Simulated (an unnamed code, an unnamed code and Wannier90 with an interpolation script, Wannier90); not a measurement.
# GaN (P6_3mc): quasiparticle bands by Wannier interpolation

Aim: the G0W0 bands of GaN (P6_3mc) along the symmetry lines, with the gap off the mesh.

Calculated with the unnamed code; LDA, Wannier functions and G0W0, plane waves, PAW.

The database entry behind the starting cell differs from later determinations by our own check (about 0.3 % short, ideal inner coordinate), so it need not match the best structure at ambient conditions.

## 1. The starting structure

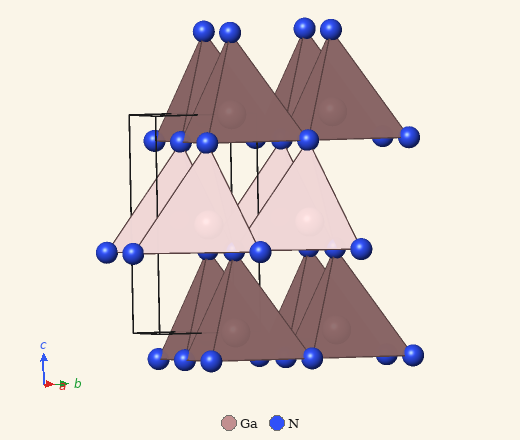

The starting structure, seen slightly off an axis (gallium pink, nitrogen blue). 2×2×1 cells are drawn. Some periodic images of atoms are drawn too.

The cell and positions come from the Crystallography Open Database and are kept as given unless a step says otherwise. The default PAW set here is soft_2. Its files were made with PBE.

## 2. LDA bands

Levels along a band path, at the cheap level, show where the edges lie and whether the meshes to come will hold them.

This step: DFT, LDA, plane waves, PAW.

File input.yaml:

```yaml
crystal:
  lattice:
    - [3.18, 0.0, 0.0]
    - [-1.59, 2.75396078, 0.0]
    - [0.0, 0.0, 5.166]
  atoms:
    - { symbol: Ga, position: [0.33333333, 0.66666667, 0.0] }
    - { symbol: Ga, position: [0.66666667, 0.33333333, 0.5] }
    - { symbol: "N", position: [0.33333333, 0.66666667, 0.375] }
    - { symbol: "N", position: [0.66666667, 0.33333333, 0.875] }
kpoints:
  mp_grid: { grid: [9, 9, 4] }
  band_path:
    path:
      - [[0.0, 0.0, 0.0], [0.5, 0.0, 0.0], [0.33333333, 0.33333333, 0.0], [0.0, 0.0, 0.0], [0.0, 0.0, 0.5], [0.5, 0.0, 0.5], [0.33333333, 0.33333333, 0.5], [0.0, 0.0, 0.5]]
      - [[0.5, 0.0, 0.5], [0.5, 0.0, 0.0]]
      - [[0.33333333, 0.33333333, 0.5], [0.33333333, 0.33333333, 0.0]]
    npoints: 10
hamiltonian:
  xc: lda
scf:
  occupations: { method: fermi_dirac, width: 0.02 }
  n_extra_bands: 30
output:
  eigenvalues: true
  fatbands: true
  write_density: true
  write_potential: true
  elf: true
  volumetric_format: npy
```

The run is started by

```bash
$ dft run input.yaml --threads 8 --pin off --max-ram 18432MiB --backend cpu --events-out ev --progress --plain --runs-dir out
```

Numbers of over 12 decimals in the logs are rounded to 6 here.

The program printed:

```text
scf.n_extra_bands = 30 over 18 filled bands (N_el = 36.0): the run solves 48 bands
Engine: dft, aarch64-unknown-linux-gnu
Pseudopotentials: kind: paw
Pseudopotential: Ga, paw, valence charge 13, recommended cutoff 420 eV (normal), Ga.paw
Pseudopotential: N, paw, valence charge 5, recommended cutoff 420 eV (normal), N.paw
Functional definition: SPW92
  exchange = slater_x
  correlation = pw_c
Crystal: 4 atoms, lattice volume = 45.242 Å³
Basis set: ecut = 420 eV, 881 PW (Γ)
Bands: 48, of which v1, the nominal top of the filled ones, is band 18 counted from 1 (17 counted from 0)
Symmetry: 12 space group operations
Space group: P63mc (ITA 186), of the structure as read, at distance tolerance 3.6e-5 Å
k-points: 36 of 324 (time reversal used)
Non-local potential: Ga, projectors of the file, l = 0: 2, l = 1: 2, l = 2: 3, l = 3: 1
Non-local potential: N, projectors of the file, l = 0: 2, l = 1: 2, l = 2: 1
PAW form: soft (Blöchl's): semilocal exchange-correlation on the pseudo side does not see the compensation charge
PAW frozen core: Ga, regenerated for the run's functional, and the local potential with it (the file was generated under x = pbe(κ = 0.804, μ = 0.219515), c = pbe(β = 0.066725))
PAW frozen core: N, regenerated for the run's functional, and the local potential with it (the file was generated under x = pbe(κ = 0.804, μ = 0.219515), c = pbe(β = 0.066725))
PAW one-centre angular grid: Ga, 590 points (default); XC on 64 Gauss nodes
PAW one-centre angular grid: N, 110 points (default); XC on 64 Gauss nodes
Initial density: superposition of atomic densities (neutral atoms: chi_scale 0, normalization atom), corrected by the library's trained network
Initial wavefunctions: pseudopotential atomic-orbital guess
Functional: x = slater, c = lda
SCF iter   1: F=—  HF=-8164.196342 eV  |F-HF|=—  |Δ(HF+E_count)|=         —  Δρ=1.37e-2  dr2=8.21e-2  ethr=1.77e-3  ⟨swp⟩=5.9  Hψ=8242  notcnv=0  defer=316
preconditioner: auto → Resta (q_TF=auto, 2.626 Å⁻¹)  ε∞=2.1  [insulator: Δε(μ)=1.867 eV  Ē_g=32.033 eV  σ=0.020 eV  W_gap=1.00  n_scr=22 (ndim 8)  ℏωp=33.1 eV  f_vac=0.008  D(μ)=0.00/eV (n_scr^D=0)  ε∞_Penn≈2.1]
SCF iter   2: F=—  HF=-8164.178418 eV  |F-HF|=—  |Δ(HF+E_count)|=   1.79e-2  Δρ=6.30e-3  dr2=2.03e-2  ethr=2.28e-4  ⟨swp⟩=2.0  Hψ=2285  notcnv=0  defer=790
SCF iter   3: F=—  HF=-8164.173267 eV  |F-HF|=—  |Δ(HF+E_count)|=   5.15e-3  Δρ=1.40e-3  dr2=4.70e-4  ethr=5.64e-5  ⟨swp⟩=2.5  Hψ=1571  notcnv=0  defer=800
SCF iter   4: F=—  HF=-8164.172630 eV  |F-HF|=—  |Δ(HF+E_count)|=   6.37e-4  Δρ=4.81e-4  dr2=5.05e-5  ethr=1.31e-6  ⟨swp⟩=2.0  Hψ=1811  notcnv=0  defer=800
SCF iter   5: F=—  HF=-8164.172619 eV  |F-HF|=—  |Δ(HF+E_count)|=   1.16e-5  Δρ=3.57e-5  dr2=3.71e-7  ethr=1.40e-7  ⟨swp⟩=2.1  Hψ=1537  notcnv=0  defer=800
SCF iter   6: F=-8164.172619 eV  HF=-8164.172619 eV  |F-HF|=1.33e-10  |Δ(HF+E_count)|=   4.53e-8  Δρ=6.61e-6  dr2=1.72e-8  ethr=2.78e-10  ⟨swp⟩=8.6  Hψ=8262  notcnv=0
SCF 1 converged in 6 iterations: F = -8164.172619 eV  dr2 = 1.72e-8
[...]
NSCF: frozen V_eff on 93 k-points
SCF converged after 6 iterations
Free energy (F): -8164.172619 eV
Harris-Foulkes:  -8164.172619 eV  (|F-HF|=1.33e-10)
Internal energy: -8164.172619 eV  (E = F + TS)
E sigma→0 (E₀):  -8164.172619 eV
Fermi energy:    10.475234 eV
--- Per-component energies (eV) ---
  E_band       = -20.339958
  E_kinetic    = 494.130317
  E_local      = -3895.626292  (includes V_loc(G=0)·N_el)
  E_nonlocal   = 955.249479
  E_hartree    = 1788.279793
  E_xc         = -255.710606
  E_vxc        = -268.463883  (∫ρ·V_xc dr)
  E_paw        = -4070.285650  (= ΣΔE_a)
  E_vpaw       = -882.194895  (= ΣTr[D̂ρ^β])
  E_aug_tail   = 0.000021  (compensation charges beyond the density's cutoff)
  E_ewald      = -3183.826730
  E_core_change = 3.617048  (= ΣΔE_core)
  E_smearing   = -0.000000  (= −TS)
  E_closure    = 0.000000  (closes the sum)
  Σ components = -8164.172619   (vs F -8164.172619, Δ=0.00e0)
--- Band table (eV; the first three rows and the last of 36) ---
  k-point 0: bands = [... 14 lower, 8.4074, 9.4191, 9.4816, 9.4816, 11.4543, 13.6771, 18.5809, 19.2212, ... 26 higher]
  k-point 1: bands = [... 14 lower, 8.5567, 8.5567, 9.3167, 9.3167, 12.6166, 13.7908, 18.1926, 18.9260, ... 26 higher]
  k-point 2: bands = [... 14 lower, 8.9299, 8.9299, 8.9299, 8.9299, 13.7111, 13.7111, 17.8567, 17.8567, ... 26 higher]
  k-point 35: bands = [... 14 lower, 5.1986, 5.1986, 7.9567, 7.9567, 15.8585, 15.8585, 16.6685, 16.6685, ... 26 higher]
```

Wall time 3.5 s (8 threads of Arm Neoverse V1, shared host); peak memory 0.47 GiB; 26 s of CPU time.

The column dr2 measures how far the density is from self-consistency, as an energy; F and HF (Harris–Foulkes) agree once it is small.

This step gave:

- filled bands: 18
- gap: 1.973 eV
- valence top at: Γ
- conduction bottom at: Γ
- least direct gap: 1.973 eV

The gap is direct, at Γ.

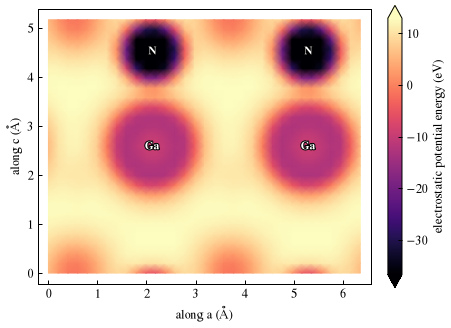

Electrostatic potential energy in the ac plane at fractional y = 0.333, with atoms of Ga and N within 0.2 Å of it. With pseudopotentials it is smooth inside the atoms' cores, unlike the true potential.

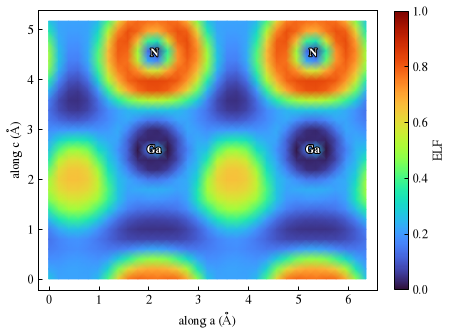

ELF in the ac plane at fractional y = 0.333, with atoms of Ga and N within 0.2 Å of it. It is the smooth field of the valence electrons, not physical close to the nuclei.

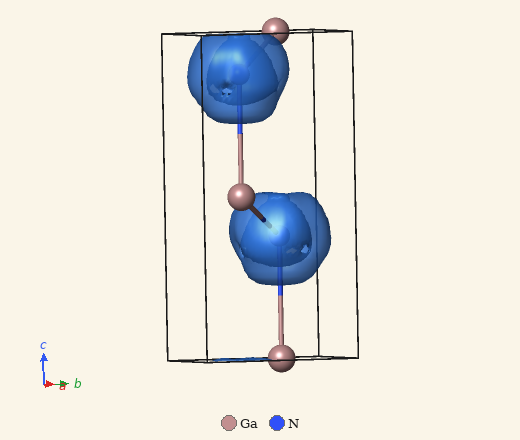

Surface of ELF = 0.77.

## 3. Overlaps and projections on 9×9×4

This step: overlaps and projections of LDA states for Wannier90, plane waves, PAW.

input.yaml, the sections that differ from step 2:

```yaml
kpoints:
  mp_grid: { grid: [9, 9, 4] }
scf:
  occupations: { method: fixed }
  n_extra_bands: 30
output:
  wannier:
    kmesh: [9, 9, 4]
    projections:
      - { species: Ga, l: s, shell: 4 }
      - { species: Ga, l: p, shell: 4 }
      - { species: "N", l: p, shell: 2 }
    minimise: false
    seedname: w
    disentanglement: { window: [2.11, 25.11], frozen_window: [2.11, 14.45] }
# crystal, hamiltonian: as in step 2
```

The program printed:

```text
[...]
Crystal: 4 atoms, lattice volume = 45.242 Å³
Basis set: ecut = 420 eV, 881 PW (Γ)
Bands: 48, of which v1, the nominal top of the filled ones, is band 18 counted from 1 (17 counted from 0)
Symmetry: 12 space group operations
[...]
k-points: 36 of 324 (time reversal used)
[...]
--- Band table (eV; the first three rows and the last of 36) ---
  k-point 0: bands = [... 14 lower, 8.4073, 9.4190, 9.4815, 9.4815, 11.4543, 13.6771, 18.5808, 19.2213, ... 26 higher]
  k-point 1: bands = [... 14 lower, 8.5566, 8.5566, 9.3166, 9.3166, 12.6166, 13.7907, 18.1926, 18.9260, ... 26 higher]
  k-point 2: bands = [... 14 lower, 8.9298, 8.9298, 8.9298, 8.9298, 13.7110, 13.7110, 17.8566, 17.8566, ... 26 higher]
  k-point 35: bands = [... 14 lower, 5.1986, 5.1986, 7.9567, 7.9567, 15.8585, 15.8585, 16.6685, 16.6685, ... 26 higher]
[key lines of the parts left out:]
SCF converged after 6 iterations
Free energy (F): -8164.172619 eV
Fermi energy:    9.481507 eV
```

It took 3.5 s on 8 threads; peak memory 0.56 GiB.

(Continued in part 2 of 3.)

[Paths, hosts, dates, memory and timing lines, banners, echoed tables and standing remarks are left out of the program output.]

[Logs are printed without paths, hosts, clocks, repeated set-up lines and the standing remarks that a program may print on its own settings, such as how far it seeks lower states.]

[Runs of the session that timed out or met a known fault of the program may be left out.]

[Hosts, paths, dates, database ids (printed as entryN), source tags and the programs' standing remarks are cut or masked in the printed files.]
